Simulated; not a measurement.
## Run report: Zn₃O, single-point calculation

Zn₃O (Pm-3n, 8 atoms in the cell), computed with DFT PBE, scalar-relativistic, plane waves, PAW, no spin polarisation.

The structure was made by swapping elements on the sites of another compound; it need not be a known phase. It belongs to a series of runs on one base structure; here: A15 type (Pm-3n, No. 223). Figures and captions count atoms from 1; the log counts them from 0 in places.

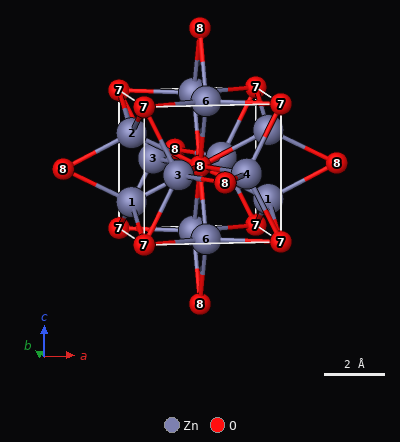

Fig. 1: The structure as given in the input (ball-and-stick view of the cell of the calculation, seen slightly off an axis; bonded neighbours outside the cell are drawn too; atoms are numbered from 1 in the order of the input).

Summary

```tsv
quantity	value
outcome	converged
space group (tolerance 0.01 Å)	Pm-3n (223)
electrons treated	84
free energy	−21043.1869 eV
Fermi energy	10.704 eV
gap on the k-point mesh	none (metallic)
pressure	5.93 GPa
largest force (length of the vector)	under 0.001 eV/Å
hardware	1 thread of Intel Xeon @ 2.50GHz (Skylake/Cascade Lake), 192 GiB of memory available, shared host
wall time	5.4 s
peak memory	0.42 GiB
```

Remarks

The cell is under a pressure of 5.9 GPa at this level, so it is not at its equilibrium volume.

Input file
```yaml
crystal:
  lattice:
    - [4.6899083521, 0.0, 0.0]
    - [0.0, 4.6899083521, 0.0]
    - [0.0, 0.0, 4.6899083521]
  atoms:
    - { symbol: Zn, position: [0.0, 0.5, 0.25] }
    - { symbol: Zn, position: [0.0, 0.5, 0.75] }
    - { symbol: Zn, position: [0.25, 0.0, 0.5] }
    - { symbol: Zn, position: [0.75, 0.0, 0.5] }
    - { symbol: Zn, position: [0.5, 0.75, 0.0] }
    - { symbol: Zn, position: [0.5, 0.25, 0.0] }
    - { symbol: O, position: [0.0, 0.0, 0.0] }
    - { symbol: O, position: [0.5, 0.5, 0.5] }
basis:
  ecutwfc: 420
kpoints:
  mp_grid: { grid: [4, 4, 4] }
hamiltonian:
  xc: pbe
scf:
  occupations: { method: gaussian, width: 0.1 }
  lower_state_search: "off"
output:
  forces: true
  stress: true
  eigenvalues: true
```

Launch command:
```bash
dft run input.yaml --threads 1 --pin off --max-ram 2560MiB --backend cpu --events-out ev --progress --plain --runs-dir out
```

Log
```
Engine: dft, x86_64-unknown-linux-gnu
Pseudopotentials: kind: paw
Pseudopotential: Zn, paw, valence charge 12, recommended cutoff 420 eV (normal), Zn.paw
Pseudopotential: O, paw, valence charge 6, recommended cutoff 420 eV (normal), O.paw
Functional definition: PBE
  parameter kappa = 0.804
  parameter beta = 0.06672455060314922
  exchange = pbe_x(kappa = kappa, mu = beta*pi^2/3)
  correlation = pbe_c(beta = beta)
Crystal: 8 atoms, lattice volume = 103.156 Å³
Basis set: ecut = 420 eV, 2007 PW (Γ), exchange–correlation on 64×64×64 points (8 copies of the dense FFT grid, shifted against one another)
Bands: 51, of which v1, the nominal top of the filled ones, is band 42 counted from 1 (41 counted from 0)
Symmetry: 48 space group operations
Space group: Pm-3n (ITA 223), of the structure as read, at distance tolerance 4.7e-5 Å
k-points: 10 of 64
Non-local potential: Zn, projectors of the file, l = 0: 2, l = 1: 2, l = 2: 3, l = 3: 1
Non-local potential: O, projectors of the file, l = 0: 2, l = 1: 2, l = 2: 1
PAW form: soft (Blöchl's): semilocal exchange-correlation on the pseudo side does not see the compensation charge
PAW one-centre angular grid: Zn, 590 points (default); XC on 64 Gauss nodes
PAW one-centre angular grid: O, 110 points (default); XC on 64 Gauss nodes
Initial density: superposition of atomic densities (neutral atoms: chi_scale 0, normalization atom), corrected by the library's trained network
Initial wavefunctions: pseudopotential atomic-orbital guess
Functional: x = pbe(κ = 0.804, μ = 0.2195149727645171), c = pbe(β = 0.06672455060314922)
SCF iter   1: F=—  HF=-21043.188542 eV  |F-HF|=—  |Δ(HF+E_count)|=         —  Δρ=3.77e-3  dr2=1.58e-2  ethr=1.77e-3  ⟨swp⟩=8.2  Hψ=2305  notcnv=0  defer=4
preconditioner: auto → Resta (q_TF=auto, 2.636 Å⁻¹)  ε∞=10.6  [insulator: Δε(μ)=0.172 eV  Ē_g=10.791 eV  σ=0.100 eV  W_gap=0.70  n_scr=26 (ndim 8)  ℏωp=33.5 eV  f_vac=0.000  D(μ)=3.87/eV (n_scr^D=26)  ε∞_Penn≈10.6]
SCF iter   2: F=—  HF=-21043.187293 eV  |F-HF|=—  |Δ(HF+E_count)|=   1.25e-3  Δρ=1.21e-3  dr2=1.86e-3  ethr=1.89e-5  ⟨swp⟩=2.6  Hψ=996  notcnv=0  defer=4
SCF iter   3: F=—  HF=-21043.187161 eV  |F-HF|=—  |Δ(HF+E_count)|=   1.32e-4  Δρ=7.69e-4  dr2=6.32e-4  ethr=2.22e-6  ⟨swp⟩=2.2  Hψ=838  notcnv=0
automatic band count: iteration 3 solves 50 bands in place of 51: the levels show a gap, and the empty bands left out lie too high to hold charge; the band table lists the bands solved (type scf.n_extra_bands for more)
SCF iter   4: F=—  HF=-21043.187044 eV  |F-HF|=—  |Δ(HF+E_count)|=   1.18e-4  Δρ=2.20e-4  dr2=3.43e-5  ethr=7.53e-7  ⟨swp⟩=2.2  Hψ=868  notcnv=0
SCF iter   5: F=—  HF=-21043.186920 eV  |F-HF|=—  |Δ(HF+E_count)|=   1.24e-4  Δρ=8.61e-5  dr2=4.76e-6  ethr=4.09e-8  ⟨swp⟩=2.1  Hψ=847  notcnv=0
SCF iter   6: F=—  HF=-21043.186920 eV  |F-HF|=—  |Δ(HF+E_count)|=   8.86e-8  Δρ=1.89e-5  dr2=3.32e-7  ethr=5.66e-9  ⟨swp⟩=2.0  Hψ=688  notcnv=0
SCF iter   7: F=-21043.186920 eV  HF=-21043.186920 eV  |F-HF|=2.47e-9  |Δ(HF+E_count)|=   5.28e-8  Δρ=3.07e-6  dr2=6.70e-9  ethr=1.19e-10  ⟨swp⟩=6.7  Hψ=2026  notcnv=0
SCF 1 converged in 7 iterations: F = -21043.186920 eV  dr2 = 6.70e-9
  greatest PAW one-centre occupation: 0.987 electrons in one spin orbital (limit 2), on the Zn atom at site 1 (counted from 0), in its partial waves of l = 2
SCF converged after 7 iterations
Free energy (F): -21043.186920 eV
Harris-Foulkes:  -21043.186920 eV  (|F-HF|=2.47e-9)
Internal energy: -21043.166966 eV  (E = F + TS)
E sigma→0 (E₀):  -21043.176943 eV
Entropy (-TS):   -0.019954 eV (-2.494 meV/atom)
Fermi energy:    10.703969 eV
--- Per-component energies (eV) ---
  E_band       = 306.153826
  E_kinetic    = 1131.411328
  E_local      = -9647.839565  (includes V_loc(G=0)·N_el)
  E_nonlocal   = 3768.690756
  E_hartree    = 3992.296196
  E_xc         = -971.765353
  E_vxc        = -501.098594  (∫ρ·V_xc dr)
  E_paw        = -11268.764333  (= ΣΔE_a)
  E_vpaw       = -2429.607728  (= ΣTr[D̂ρ^β])
  E_aug_tail   = 0.002113  (compensation charges beyond the density's cutoff)
  E_ewald      = -8047.198106
  E_smearing   = -0.019954  (= −TS)
  E_closure    = 0.000000  (closes the sum)
  Σ components = -21043.186920   (vs F -21043.186920, Δ=0.00e0)
--- Forces (eV/Å), atoms counted from 1 ---
  atom   1  Zn    -0.00000000     0.00000000     0.00000000
  atom   2  Zn    -0.00000000     0.00000000     0.00000000
  atom   3  Zn    -0.00000000    -0.00000000    -0.00000000
  atom   4  Zn    -0.00000000     0.00000000    -0.00000000
  atom   5  Zn     0.00000000    -0.00000000     0.00000000
  atom   6  Zn    -0.00000000     0.00000000     0.00000000
  atom   7  O      0.00000000     0.00000000     0.00000000
  atom   8  O      0.00000000    -0.00000000    -0.00000000
  max |Σ_I F_I| component: 7.98e-17 eV/Å
--- Stress (GPa, compression-positive) ---
        5.925843       0.000000       0.000000
        0.000000       5.925843       0.000000
        0.000000       0.000000       5.925843
  P = ⅓ Tr σ = 5.9258 GPa (59.258 kbar)
--- Band table (eV; the first three rows and the last of 10) ---
  k-point 0: bands = ["-7.0789", "-6.7752", "1.8363", "2.0679", "2.0679", "2.4237", "2.4237", "2.4237", "2.7359", "2.7359", "2.7359", "2.9344", "3.1604", "3.1604", "3.1604", "3.1925", "3.1925", "3.2516", "3.4370", "3.5640", "3.5640", "3.5640", "3.6525", "3.6525", "3.6525", "3.6833", "3.6833", "3.8000", "3.8000", "3.8000", "3.8067", "3.8067", "3.8067", "6.0322", "6.0322", "6.0322", "7.5472", "7.5472", "7.9368", "7.9368", "7.9368", "12.6904", "12.6904", "12.6904", "13.4317", "13.4317", "14.2844", "15.4114", "15.4114", "15.4114"]
  k-point 1: bands = ["-7.0167", "-6.8014", "1.7813", "2.0047", "2.3249", "2.4850", "2.4850", "2.5232", "2.6026", "2.8077", "2.8077", "2.9810", "3.0620", "3.0620", "3.1427", "3.1502", "3.1897", "3.2506", "3.4739", "3.4739", "3.4824", "3.5821", "3.5821", "3.5944", "3.6052", "3.6247", "3.6404", "3.7931", "3.7931", "3.8256", "3.8361", "3.9395", "3.9395", "4.7991", "6.2759", "6.2759", "7.6337", "7.7075", "7.7075", "8.3780", "9.1019", "10.9520", "12.0415", "12.5090", "12.5090", "13.7849", "13.8231", "13.8231", "15.8764", "15.9210"]
  k-point 2: bands = ["-6.8909", "-6.8909", "1.8159", "1.8159", "2.5621", "2.5621", "2.5841", "2.5841", "2.8622", "2.8622", "2.9870", "2.9870", "3.0481", "3.0481", "3.0839", "3.0839", "3.1053", "3.1053", "3.2791", "3.2791", "3.4321", "3.4321", "3.5728", "3.5728", "3.5918", "3.5918", "3.7848", "3.7848", "3.8482", "3.8482", "3.9096", "3.9096", "4.0360", "4.0360", "6.6847", "6.6847", "7.3038", "7.3038", "8.7083", "8.7083", "9.2017", "9.2017", "12.2786", "12.2786", "13.2596", "13.2596", "13.3008", "13.3008", "17.2151", "17.2151"]
  k-point 9: bands = ["-6.8274", "-6.8274", "2.8525", "2.8525", "2.8525", "2.8525", "2.8525", "2.8525", "2.9396", "2.9396", "2.9396", "2.9396", "2.9396", "2.9396", "3.1233", "3.1233", "3.1233", "3.1233", "3.1233", "3.1233", "3.2247", "3.2247", "3.2247", "3.2247", "3.4727", "3.4727", "3.5914", "3.5914", "3.5914", "3.5914", "3.5914", "3.5914", "5.1453", "5.1453", "5.1453", "5.1453", "5.1453", "5.1453", "10.4918", "10.4918", "10.4918", "10.4918", "10.4918", "10.4918", "11.7404", "11.7404", "19.8470", "19.8470", "19.8470", "19.8470"]
```

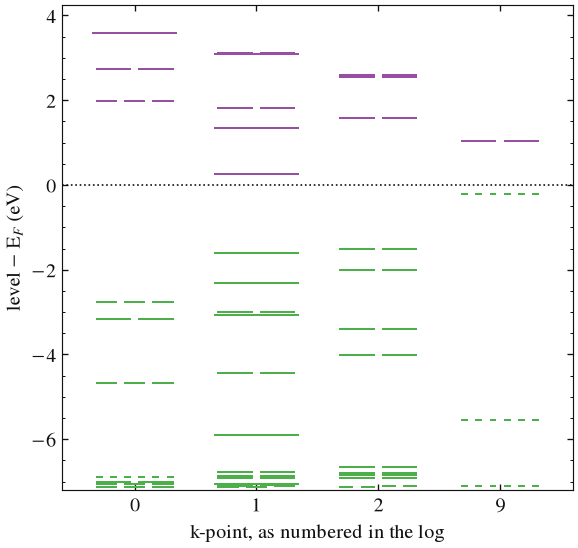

Fig. 2: Kohn–Sham levels near the Fermi level (dotted) at the few k-points that the log prints; levels within 0.02 eV of each other stand side by side. The system is metallic on the full mesh.
